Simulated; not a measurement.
# Geometry relaxation of C2H3AlN

The run: geometry relaxation of C2H3AlN, multiplicity 2. Method and program: r2SCAN/def2-SVP, UKS.

Figures and captions count atoms from 1; the log counts them from 0 in places.

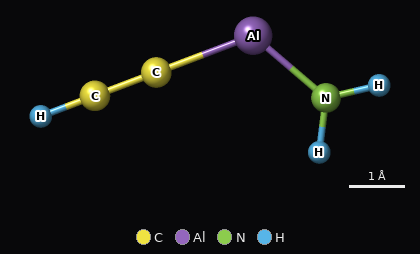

Fig. 1: The starting structure (ball-and-stick view, seen on its broad side). Sticks mark near contacts. Bond lengths as drawn: Al–C 1.91 Å, Al–N 1.76 Å, C–C 1.21 Å, C–H 1.07 Å and H–N 1.01 Å.

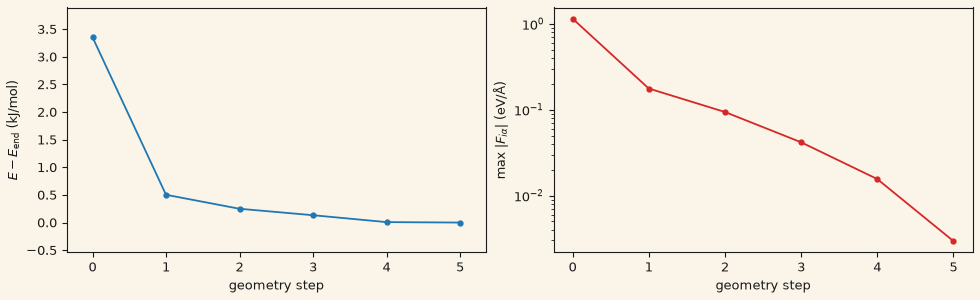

Fig. 2: Progress of the relaxation, step by step (the first geometry is step 0 here and step 1 in the log).

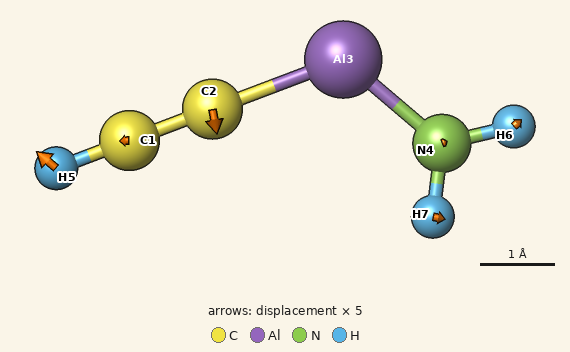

Fig. 3: The starting structure with the displacements as orange arrows, magnified 5 times (ball-and-stick view, seen at a tilt). The two geometries are laid on each other by the best rigid fit. After 5 geometry steps the energy has fallen by 3.35 kJ/mol. The largest force component goes from 1.2 to 0.003 eV/Å. H5 moves most after the best rigid fit: 0.074 Å. By element the largest moves are H 0.074 Å, C 0.073 Å, N 0.018 Å, Al 0.007 Å. Distances before and after: C1–C2 1.210 → 1.227 Å, C2–Al3 1.908 → 1.922 Å, Al3–N4 1.763 → 1.777 Å, C1–H5 1.067 → 1.076 Å. Among the angles that change: C1–C2–Al3 180.0° → 173.9°. (Atoms are counted from 1 in the order of the input.)

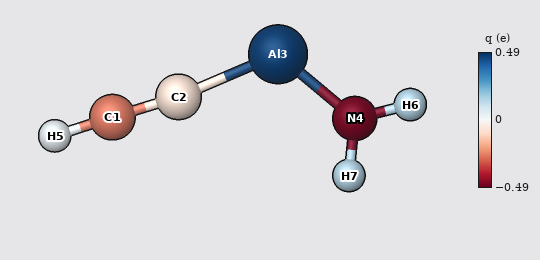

Fig. 4: Mulliken charges, as the colour of each atom (ball-and-stick view, seen on its broad side; atoms are numbered from 1 in the order of the input). By element: C −0.26 to −0.07, Al +0.46, N −0.47 and H +0.04 to +0.14 e.

These pictures come from the run below.

Input
```yaml
crystal:
  periodic: [false, false, false]
  atoms:
    - symbol: C
      position_ang: [-2.368100, 1.221100, 0.873300]
    - symbol: C
      position_ang: [-1.345900, 0.693600, 0.497800]
    - symbol: Al
      position_ang: [0.265700, -0.138000, -0.094200]
    - symbol: N
      position_ang: [0.247600, -1.861100, -0.467000]
    - symbol: H
      position_ang: [-3.269100, 1.686000, 1.204200]
    - symbol: H
      position_ang: [1.027400, -2.410800, -0.785900]
    - symbol: H
      position_ang: [-0.574800, -2.435200, -0.383700]
basis:
  gaussian:
    orbitals: def2-SVP
magnetization:
  spin_polarized: true
  initial_magnetization: 1
hamiltonian:
  xc: {name: r2SCAN}
relax: {}
```

Launch command:
```bash
dft run input.yaml --threads 1 --pin off --max-ram 3480MiB --events-out events.jsonl --progress --plain --runs-dir runs
```

Output
```
The last accepted step is kept in runs//last_step.txt (removed where the run ends without a failure and the disk answers)
Functional definition: r2SCAN
  name "r2SCAN"
  parameter k0 = 0.174
  parameter k1 = 0.065
  parameter a1 = 4.9479
  exchange = r2scan_x(k0 = k0, k1 = k1, a1 = a1)
  correlation = r2scan_c
855 factors; their error is unknown
mean field evaluation 1: about -10185.1709 eV, gradient 5.4e1 eV
mean field evaluation 2: about -10137.9968 eV, gradient 9.5e1 eV
mean field evaluation 4: about -10197.9499 eV, gradient 2.1e1 eV
mean field evaluation 8: about -10200.2320 eV, gradient 6.0e-2 eV
mean field evaluation 16: about -10200.1973 eV, gradient 2.7e-4 eV
mean field -10200.19733909 eV, -374.8503382695 hartree, gradient 4.0e-5 eV, S^2 0.753552; 0 other end points of the search recorded, 0 dependent functions left out
the calculation of the forces begins
reference -10200.19735240 eV, -374.8503387586 hartree; 18, 17 occupied and 57, 58 virtual orbitals, 855 factors
relax step   1: F+E_penalty+E_count = -10200.19733909 eV  Δ(F+E_penalty+E_count) = +0.000e0 eV  max|allowed force component| = 1.154e0 eV/Å  Δτ_max = 0.0000 Å  (36 SCF iters, accepted)
these checks for a lower state are left out or cut short: starts, cluster_reference, orbital_swaps, neighbouring_geometries, increment
855 factors; their error is unknown
mean field -10200.22690052 eV, -374.8514246321 hartree, gradient 1.6e-5 eV, S^2 0.753698; 0 other end points of the search recorded, 0 dependent functions left out
the calculation of the forces begins
reference -10200.22691377 eV, -374.8514251189 hartree; 18, 17 occupied and 57, 58 virtual orbitals, 855 factors
relax step   2: F+E_penalty+E_count = -10200.22690052 eV  Δ(F+E_penalty+E_count) = -2.956e-2 eV  max|allowed force component| = 1.770e-1 eV/Å  Δτ_max = 0.0340 Å  (39 SCF iters, accepted)
these checks for a lower state are left out or cut short: starts, cluster_reference, orbital_swaps, neighbouring_geometries, increment
855 factors; their error is unknown
mean field evaluation 32: about -10200.2295 eV, gradient 4.4e-4 eV
mean field -10200.22952386 eV, -374.8515210381 hartree, gradient 1.6e-5 eV, S^2 0.753764; 0 other end points of the search recorded, 0 dependent functions left out
the calculation of the forces begins
reference -10200.22953710 eV, -374.8515215244 hartree; 18, 17 occupied and 57, 58 virtual orbitals, 855 factors
relax step   3: F+E_penalty+E_count = -10200.22952386 eV  Δ(F+E_penalty+E_count) = -2.623e-3 eV  max|allowed force component| = 9.426e-2 eV/Å  Δτ_max = 0.0113 Å  (39 SCF iters, accepted)
these checks for a lower state are left out or cut short: starts, cluster_reference, orbital_swaps, neighbouring_geometries, increment
855 factors; their error is unknown
mean field -10200.23073275 eV, -374.8515654638 hartree, gradient 1.6e-5 eV, S^2 0.753811; 0 other end points of the search recorded, 0 dependent functions left out
the calculation of the forces begins
reference -10200.23074598 eV, -374.8515659501 hartree; 18, 17 occupied and 57, 58 virtual orbitals, 855 factors
relax step   4: F+E_penalty+E_count = -10200.23073275 eV  Δ(F+E_penalty+E_count) = -1.209e-3 eV  max|allowed force component| = 4.182e-2 eV/Å  Δτ_max = 0.0223 Å  (38 SCF iters, accepted)
these checks for a lower state are left out or cut short: starts, cluster_reference, orbital_swaps, neighbouring_geometries, increment
855 factors; their error is unknown
mean field -10200.23202665 eV, -374.8516130137 hartree, gradient 2.0e-5 eV, S^2 0.753848; 0 other end points of the search recorded, 0 dependent functions left out
the calculation of the forces begins
reference -10200.23203990 eV, -374.8516135009 hartree; 18, 17 occupied and 57, 58 virtual orbitals, 855 factors
relax step   5: F+E_penalty+E_count = -10200.23202665 eV  Δ(F+E_penalty+E_count) = -1.294e-3 eV  max|allowed force component| = 1.559e-2 eV/Å  Δτ_max = 0.0353 Å  (41 SCF iters, accepted)
these checks for a lower state are left out or cut short: starts, cluster_reference, orbital_swaps, neighbouring_geometries, increment
855 factors; their error is unknown
mean field -10200.23211069 eV, -374.8516161023 hartree, gradient 1.6e-5 eV, S^2 0.753861; 0 other end points of the search recorded, 0 dependent functions left out
the calculation of the forces begins
reference -10200.23212395 eV, -374.8516165897 hartree; 18, 17 occupied and 57, 58 virtual orbitals, 855 factors
relax step   6: F+E_penalty+E_count = -10200.23211069 eV  Δ(F+E_penalty+E_count) = -8.404e-5 eV  max|allowed force component| = 2.951e-3 eV/Å  Δτ_max = 0.0071 Å  (40 SCF iters, accepted)
855 factors; their error is unknown
mean field evaluation 64: about -10200.2660 eV, gradient 3.9e-1 eV
mean field -10200.23211069 eV, -374.8516161023 hartree, gradient 1.7e-5 eV, S^2 0.753861; 1 other end points of the search recorded, 0 dependent functions left out
the calculation of the forces begins
reference -10200.23212395 eV, -374.8516165897 hartree; 18, 17 occupied and 57, 58 virtual orbitals, 855 factors
Total energy: -10200.23212395 eV, -374.8516165897 hartree
Atom 0 at    -2.387242     1.241065     0.882501 Å, force     0.000707     0.000932     0.000034 eV/Å
Atom 1 at    -1.391032     0.636874     0.496832 Å, force    -0.000907    -0.000437     0.000290 eV/Å
Atom 2 at     0.268999    -0.132262    -0.093670 Å, force    -0.000017     0.000643    -0.000043 eV/Å
Atom 3 at     0.262591    -1.868702    -0.472585 Å, force     0.000042    -0.002951    -0.000581 eV/Å
Atom 4 at    -3.268818     1.758391     1.219996 Å, force    -0.000788     0.000620     0.000306 eV/Å
Atom 5 at     1.056385    -2.413857    -0.793979 Å, force    -0.000489     0.000835     0.000405 eV/Å
Atom 6 at    -0.558083    -2.465908    -0.394594 Å, force     0.001452     0.000358    -0.000411 eV/Å
Dipole moment:     0.017247    -0.217816    -0.052053 e Å
```

Trajectory as extended XYZ (Å, eV, eV/Å), 6 frames, from step=1 to step=6
```
7
Properties=species:S:1:pos:R:3:forces:R:3 step=1 energy=-10200.19734
C    -2.3681    1.2211    0.8733   -1.1158   0.6466   0.4252
C    -1.3459    0.6936    0.4978    1.1538  -0.8330  -0.4758
Al    0.2657   -0.1380   -0.0942    0.3971   0.3660  -0.0208
N     0.2476   -1.8611   -0.4670   -0.0181   0.2223   0.0532
H    -3.2691    1.6860    1.2042   -0.3221   0.1845   0.1224
H     1.0274   -2.4108   -0.7859    0.3179  -0.2268  -0.1305
H    -0.5748   -2.4352   -0.3837   -0.4129  -0.3596   0.0263
7
Properties=species:S:1:pos:R:3:forces:R:3 step=2 energy=-10200.22690
C    -2.3750    1.2168    0.8741    0.1222   0.0052  -0.0301
C    -1.3378    0.6828    0.4934   -0.1658  -0.0543   0.0303
Al    0.2966   -0.1249   -0.0992    0.1433   0.1770   0.0023
N     0.2468   -1.8564   -0.4660   -0.0141  -0.0172   0.0001
H    -3.2824    1.6853    1.2075   -0.0733   0.0432   0.0282
H     1.0236   -2.4217   -0.7871    0.0618  -0.0663  -0.0304
H    -0.5891   -2.4263   -0.3781   -0.0741  -0.0875  -0.0004
7
Properties=species:S:1:pos:R:3:forces:R:3 step=3 energy=-10200.22952
C    -2.3782    1.2185    0.8753    0.0602   0.0330  -0.0082
C    -1.3457    0.6753    0.4937   -0.0943  -0.0460   0.0140
Al    0.3008   -0.1208   -0.0994    0.0212   0.0534   0.0064
N     0.2494   -1.8578   -0.4666   -0.0034  -0.0236  -0.0049
H    -3.2833    1.6963    1.2101    0.0107  -0.0083  -0.0045
H     1.0274   -2.4248   -0.7891   -0.0118  -0.0049   0.0022
H    -0.5876   -2.4311   -0.3796    0.0174  -0.0036  -0.0050
7
Properties=species:S:1:pos:R:3:forces:R:3 step=4 energy=-10200.23073
C    -2.3830    1.2251    0.8780    0.0367   0.0369  -0.0013
C    -1.3606    0.6640    0.4950   -0.0418  -0.0414   0.0013
Al    0.2933   -0.1225   -0.0979   -0.0260  -0.0117   0.0039
N     0.2542   -1.8618   -0.4696    0.0006   0.0022   0.0020
H    -3.2801    1.7180    1.2141    0.0238  -0.0221  -0.0109
H     1.0370   -2.4239   -0.7906   -0.0222   0.0161   0.0084
H    -0.5780   -2.4432   -0.3846    0.0289   0.0201  -0.0034
7
Properties=species:S:1:pos:R:3:forces:R:3 step=5 energy=-10200.23203
C    -2.3866    1.2369    0.8815    0.0081   0.0134   0.0008
C    -1.3854    0.6409    0.4963   -0.0042  -0.0109  -0.0014
Al    0.2734   -0.1307   -0.0946   -0.0023   0.0004   0.0008
N     0.2607   -1.8676   -0.4718    0.0023   0.0156   0.0029
H    -3.2698    1.7514    1.2188   -0.0061  -0.0020   0.0011
H     1.0532   -2.4145   -0.7931   -0.0049  -0.0100  -0.0010
H    -0.5626   -2.4609   -0.3925    0.0071  -0.0066  -0.0032
7
Properties=species:S:1:pos:R:3:forces:R:3 step=6 energy=-10200.23211
C    -2.3872    1.2411    0.8825    0.0007   0.0009   0.0000
C    -1.3910    0.6369    0.4968   -0.0009  -0.0004   0.0003
Al    0.2690   -0.1323   -0.0937    0.0000   0.0006   0.0000
N     0.2626   -1.8687   -0.4726    0.0000  -0.0030  -0.0006
H    -3.2688    1.7584    1.2200   -0.0008   0.0006   0.0003
H     1.0564   -2.4139   -0.7940   -0.0005   0.0008   0.0004
H    -0.5581   -2.4659   -0.3946    0.0015   0.0004  -0.0004
```

Results in brief

```json
{"quantity": "outcome", "value": "converged"}
{"quantity": "total energy", "value": "−374.851617 hartree"}
{"quantity": "basis functions", "value": "75"}
{"quantity": "largest force", "value": "0.003 eV/Å"}
{"quantity": "⟨S²⟩", "value": "0.754"}
{"quantity": "SCF solution under orbital rotations", "value": "stable"}
{"quantity": "dipole moment", "value": "1.08 D"}
{"quantity": "hardware", "value": "1 thread of Intel Xeon @ 2.50GHz (Skylake/Cascade Lake), 32 GiB of memory available, shared host"}
{"quantity": "wall time", "value": "35 s"}
{"quantity": "peak memory", "value": "0.23 GiB"}
```
